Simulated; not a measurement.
Run report: SiH2S, single-point calculation

SiH2S, SMILES [SiH2]=S, computed with RHF-CCSD(T), frozen core/def2-TZVPP.

The geometry comes from this level: PBE0-D4/def2-TZVPP.

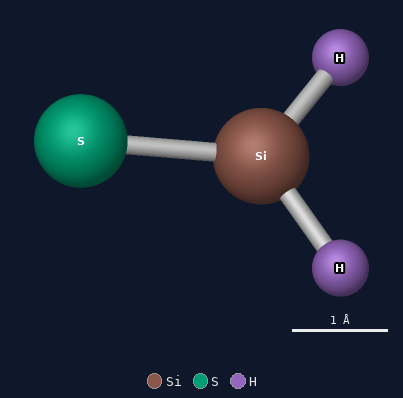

Figure 1. The input geometry (ball-and-stick view, seen at a tilt). Bond lengths as drawn: H–Si 1.48 Å and S–Si 1.94 Å.

The input:
```yaml
crystal:
  periodic: [false, false, false]
  atoms:
    - { symbol: Si, position_ang: [-0.9752218, 0.05308553, 0.06801626] }
    - { symbol: S, position_ang: [0.95493083, -0.0519727, -0.06660147] }
    - { symbol: H, position_ang: [-1.80252924, 1.18839845, -0.4133309] }
    - { symbol: H, position_ang: [-1.84568979, -0.98982128, 0.66776611] }
basis:
  gaussian: { orbitals: def2-TZVPP }
correlation:
  method: ccsd_t
```

Machine: 2 threads of Intel Xeon (Sapphire Rapids), 64 GiB of memory available, shared host.

Launch command:
```bash
dft run input.yaml --threads 2 --pin off --max-ram 5120MiB --backend cpu --events-out ev --progress --plain --runs-dir out
```

Output:
```
Engine: dft, x86_64-unknown-linux-gnu
Functional definition: HF
  exchange = exact_x
  correlation = 0
635 factors; integrals over basis functions are off by at most 7.7e-4 eV
mean field evaluation 1: about -18710.6522 eV, gradient 1.8e1 eV
mean field evaluation 2: about -18710.6557 eV, gradient 1.8e1 eV
mean field evaluation 4: about -18711.8901 eV, gradient 1.9e0 eV
mean field evaluation 8: about -18711.9083 eV, gradient 1.4e-1 eV
mean field evaluation 16: about -18711.5771 eV, gradient 1.1e1 eV
mean field -18711.90855945 eV, -687.6499561725 hartree, gradient 1.5e-6 eV, S^2 0.000000; 0 other end points of the search recorded, 0 dependent functions left out
10 core orbitals not correlated: weight in the atoms' cores, before any rotation towards them, 1.000 or more for the frozen orbitals, at most 0.000 for the correlated occupied ones
reference -18711.90855945 eV, -687.6499561725 hartree; 6, 6 occupied and 96, 96 virtual orbitals, 635 factors
second order -7.80299790 eV of doubles, -0.00000000 eV of singles
cycle   1  -8.30371735 eV  change   -5.0e-1 eV  update   7.9e-2
cycle   2  -8.56119500 eV  change   -2.6e-1 eV  update   2.6e-2
cycle   3  -8.62764420 eV  change   -6.6e-2 eV  update   1.6e-2
cycle   4  -8.62036215 eV  change    7.3e-3 eV  update   5.6e-3
cycle   5  -8.62031780 eV  change    4.4e-5 eV  update   2.5e-3
cycle   6  -8.62062222 eV  change   -3.0e-4 eV  update   7.8e-4
cycle   7  -8.62071034 eV  change   -8.8e-5 eV  update   2.3e-4
cycle   8  -8.62081301 eV  change   -1.0e-4 eV  update   7.2e-5
cycle   9  -8.62080482 eV  change    8.2e-6 eV  update   1.9e-5
cycle  10  -8.62080058 eV  change    4.2e-6 eV  update   5.5e-6
```

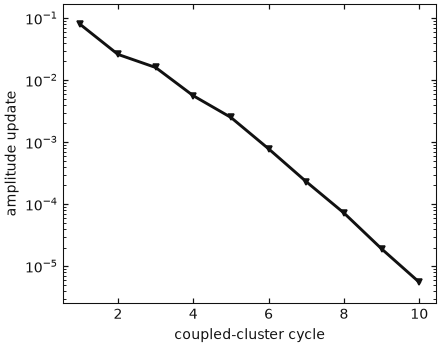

Figure 2. Convergence of the coupled-cluster equations: amplitude update against the coupled-cluster cycle. The residual falls at every step.

```
perturbative correction -0.43010048 eV, -0.0158059013 hartree
Total energy: -18720.95946051 eV, -687.9825706517 hartree
```

Results in brief:

| quantity | value |
| --- | --- |
| outcome | converged |
| total energy | −18720.9595 eV |
| mean-field energy | −18711.9086 eV |
| CCSD correlation | −8.6208 eV |
| (T) correction | −0.4301 eV |
| T1 diagnostic | 0.018 |
| SCF solution under orbital rotations | stable |
| wall time | 1.6 s (CPU time 2.9 s) |
| peak memory | 0.32 GiB |
